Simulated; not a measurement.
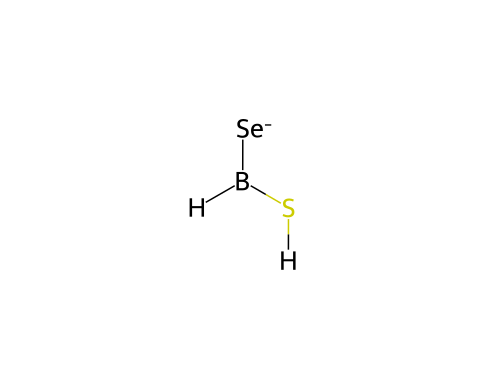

The drawing above gives the connectivity. Charge −1, singlet. The computed structure is the end point of a PBE0-D4/def2-TZVPD optimisation. No frequency run is at hand to confirm it as a minimum.

What does the molecule look like in three dimensions?

Formula BH2SSe(-). As SMILES it reads `SB[Se-]`. Among its groups: B–H bond. The point group is Cs. All atoms lie on one plane. Coordination: 1 S bent; 1 B trigonal planar.

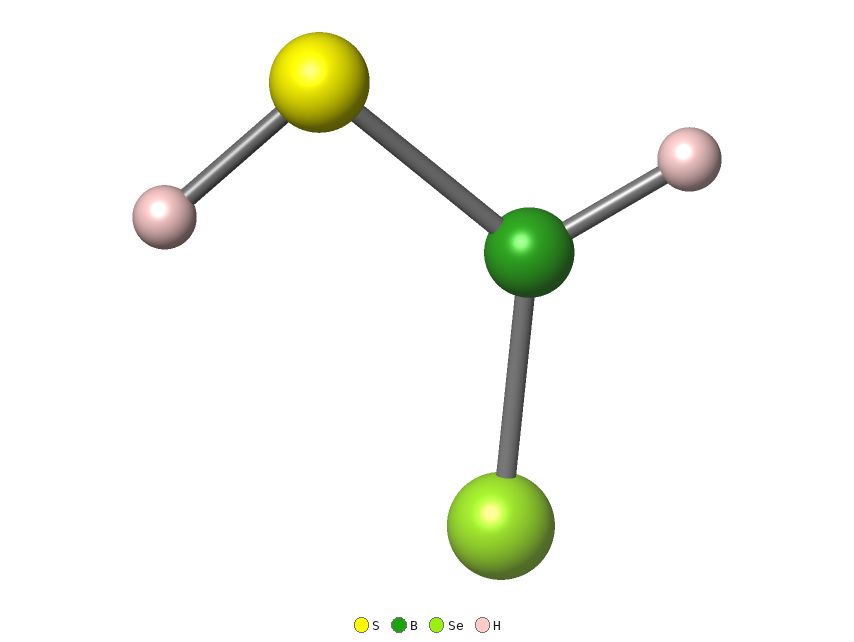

The PBE0-D4/def2-TZVPD relaxation behind this (5 atoms in its input) took 26 s of wall time on 2 threads of Arm Neoverse V2. The host was shared with other jobs. The program was a development build.
